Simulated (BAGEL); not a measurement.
**AlH3Br− (SMILES [H][Al-]([H])([H])[Br]): B3LYP/6-31G(d) (density fitting with qzvpp-jkfit, spherical functions)**

Aim: the energy change on altering one bond length of AlH3Br− at B3LYP/6-31G* (density fitting with qzvpp-jkfit, spherical functions), from 2 runs. 

Program for the calculation: BAGEL 1.2.2.

7 further runs of the same task are left out: 2 for a known fault of the program, 4 that didn't finish, 1 set aside as unsound or not needed.

## Step 1: Starting point

AlH3Br− has 5 atoms, charge -1, and is taken as a singlet. As SMILES, `[H][Al-]([H])([H])[Br]`. Geometry: a GFN2-xTB relaxation, a rough one for these elements and not checked as a minimum.

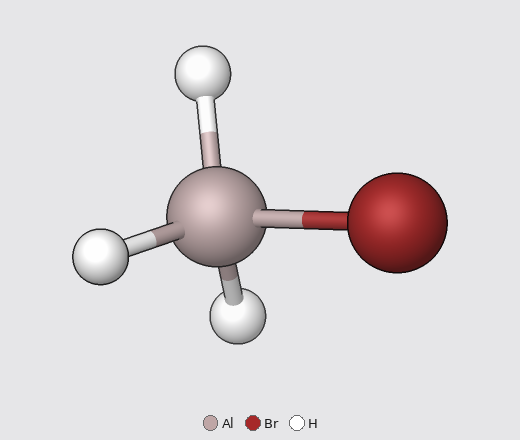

Viewed from a chosen angle; aluminium light grey, bromine red, hydrogen white.

## Step 2: A single-point energy at B3LYP/6-31G(d) (density fitting with qzvpp-jkfit, spherical functions)

Input file calc.json:

```json
{ "bagel": [

{
  "title": "molecule",
  "basis": "6-31gs.json",
  "df_basis": "qzvpp-jkfit",
  "angstrom": "true",
  "geometry": [
    { "atom": "Al", "xyz": [      -0.000300,       0.001740,      -0.181290 ] },
    { "atom": "Br", "xyz": [       0.010960,      -0.019430,       2.122010 ] },
    { "atom": "H", "xyz": [       1.531680,       0.011070,      -0.658080 ] },
    { "atom": "H", "xyz": [      -0.775330,       1.332460,      -0.627330 ] },
    { "atom": "H", "xyz": [      -0.767010,      -1.325840,      -0.655310 ] }
  ]
},

{ "title": "ks", "xc_func": "b3lyp", "charge": -1 },

{ "title": "print", "file": "orbitals.molden", "orbitals": "true" }

]}
```

The basis set 6-31G* is read from a file made from the Basis Set Exchange's data (not shown).

On the command line:

```
BAGEL_NUM_THREADS=1 BAGEL calc.json > calc.out
```

Log:

```text
* using 1 threads per process

  ===============================================================
  ===============================================================

  *** Geometry ***

  { "atom" : "Al", "xyz" : [     -0.000567,      0.003288,     -0.342588 ] },
  { "atom" : "Br", "xyz" : [      0.020711,     -0.036717,      4.010018 ] },
  { "atom" : "H", "xyz" : [      2.894456,      0.020919,     -1.243591 ] },
  { "atom" : "H", "xyz" : [     -1.465161,      2.517984,     -1.185482 ] },
  { "atom" : "H", "xyz" : [     -1.449439,     -2.505474,     -1.238356 ] },

  Number of auxiliary basis functions:      448

  Since a DF basis is specified, we compute 2- and 3-index integrals:
    o Being stored without compression. Storage requirement is 0.011 GB

  Number of basis functions:       56
  Number of electrons      :       51

    * METHOD: MOLECULE                             1.69

  *** Kohn-Sham DFT ***

    * Removing 6995 points whose weight is below 1.00e-10
    * Grid points: 67535

  === Nuclear Repulsion ===
   135.5414203926

       - DIIS with orbital gradients will be used.

  === KS iteration (b3lyp / 6-31gs.json) ===
      0      -2732.09796621          0.15723331           1.68
      1      -2421.78298304          0.24088011           1.57
      2      -2628.14012273          0.14683492           1.63
      3      -2759.30610506          0.20790290           1.42
      4      -2809.53739583          0.09223960           1.85
      5      -2815.74150102          0.05387129           1.40
      6      -2818.01153983          0.02832718           0.99
      7      -2818.16197684          0.01211941           0.92
      8      -2818.18788401          0.00855748           1.27
      9      -2818.21892902          0.00334148           0.90
     10      -2818.22107236          0.00057746           1.25
     11      -2818.22124866          0.00008999           1.04
     12      -2818.22125122          0.00003050           0.89
     13      -2818.22125153          0.00000255           1.10
     14      -2818.22125153          0.00000082           1.38
     15      -2818.22125153          0.00000008           1.04
     16      -2818.22125153          0.00000002           0.82
     17      -2818.22125153          0.00000001           1.24
     18      -2818.22125153          0.00000000           1.69
    * SCF iteration converged.

    * Permanent dipole moment:
           (   -0.009401,     0.013839,    -1.594202) a.u.

    * METHOD: KS                                  25.39

    * METHOD: PRINT                                0.02

  ===============================================================
```

Run time: 29 s. Hardware: 1 thread of Intel Xeon at 2.50GHz (Skylake/Cascade Lake), shared host.

## Step 3: The distorted shape

Input file input.json:

```json
{ "bagel": [

{
  "title": "molecule",
  "basis": "6-31gs.json",
  "df_basis": "qzvpp-jkfit",
  "angstrom": "true",
  "geometry": [
    { "atom": "Al", "xyz": [      -0.001989,       0.004915,      -0.526746 ] },
    { "atom": "Br", "xyz": [       0.010960,      -0.019430,       2.122010 ] },
    { "atom": "H", "xyz": [       1.529991,       0.014245,      -1.003536 ] },
    { "atom": "H", "xyz": [      -0.777019,       1.335635,      -0.972786 ] },
    { "atom": "H", "xyz": [      -0.768699,      -1.322665,      -1.000766 ] }
  ]
},

{
  "title": "ks",
  "xc_func": "b3lyp",
  "charge": -1
},

{
  "title": "print",
  "file": "orbitals.molden",
  "orbitals": "true"
}

]}
```

The basis set 6-31G* is read from a file made from the Basis Set Exchange's data (not shown).

On the command line:

```
BAGEL_NUM_THREADS=1 BAGEL input.json > input.out
```

Log:

```text
* using 1 threads per process

  ===============================================================
  ===============================================================

  *** Geometry ***

  { "atom" : "Al", "xyz" : [     -0.003759,      0.009288,     -0.995406 ] },
  { "atom" : "Br", "xyz" : [      0.020711,     -0.036717,      4.010018 ] },
  { "atom" : "H", "xyz" : [      2.891264,      0.026919,     -1.896408 ] },
  { "atom" : "H", "xyz" : [     -1.468353,      2.523984,     -1.838299 ] },
  { "atom" : "H", "xyz" : [     -1.452631,     -2.499475,     -1.891174 ] },

  Number of auxiliary basis functions:      448

  Since a DF basis is specified, we compute 2- and 3-index integrals:
    o Being stored without compression. Storage requirement is 0.011 GB

  Number of basis functions:       56
  Number of electrons      :       51

    * METHOD: MOLECULE                             0.61

  *** Kohn-Sham DFT ***

    * Removing 6654 points whose weight is below 1.00e-10
    * Grid points: 67876

  === Nuclear Repulsion ===
   120.3609302074

       - DIIS with orbital gradients will be used.

  === KS iteration (b3lyp / 6-31gs.json) ===
      0      -2731.53366292          0.15578062           0.61
      1      -2411.20672408          0.22756881           0.56
      2      -2623.25528837          0.14251477           0.61
      3      -2798.04470933          0.07998792           0.49
      4      -2807.95900918          0.06779996           0.59
      5      -2818.03568797          0.02247890           0.52
      6      -2818.11484935          0.01338692           0.41
      7      -2818.12973822          0.01181108           0.46
      8      -2818.15359984          0.01002082           0.41
      9      -2818.21383886          0.00323984           0.43
     10      -2818.22134557          0.00029699           0.40
     11      -2818.22139831          0.00007097           0.44
     12      -2818.22140242          0.00000671           0.36
     13      -2818.22140244          0.00000246           0.34
     14      -2818.22140244          0.00000015           0.39
     15      -2818.22140244          0.00000005           0.40
     16      -2818.22140244          0.00000002           0.41
     17      -2818.22140244          0.00000001           0.41
    * SCF iteration converged.

    * Permanent dipole moment:
           (   -0.007481,     0.010486,    -1.231592) a.u.

    * METHOD: KS                                   8.96

    * METHOD: PRINT                                0.01

  ===============================================================
```

Wall time 10 s (1 thread of Intel Xeon at 2.50GHz (Skylake/Cascade Lake), shared host).

## Step 4: Outcome

Level: B3LYP/6-31G* (density fitting with qzvpp-jkfit, spherical functions).

| quantity | value |
| --- | --- |
| first shape: total energy | -2818.22125 Eh |
| first shape: HOMO energy | -2.10 eV |
| first shape: LUMO energy | 5.09 eV |
| first shape: HOMO–LUMO gap (to an unbound level, set by the basis) | 7.19 eV |
| distorted shape: total energy | -2818.22140 Eh |
| distorted shape: HOMO energy | -2.26 eV |
| distorted shape: LUMO energy | 4.41 eV |
| distorted shape: HOMO–LUMO gap (to an unbound level, set by the basis) | 6.67 eV |
| energy change with the Al1–Br2 bond stretched from 2.303 to 2.649 Å | -0.004 eV |

With the Al1–Br2 bond stretched from 2.303 to 2.649 Å the energy falls by 0.00 eV (0.4 kJ/mol). The first shape isn't relaxed at this level, so the change isn't measured from a minimum.
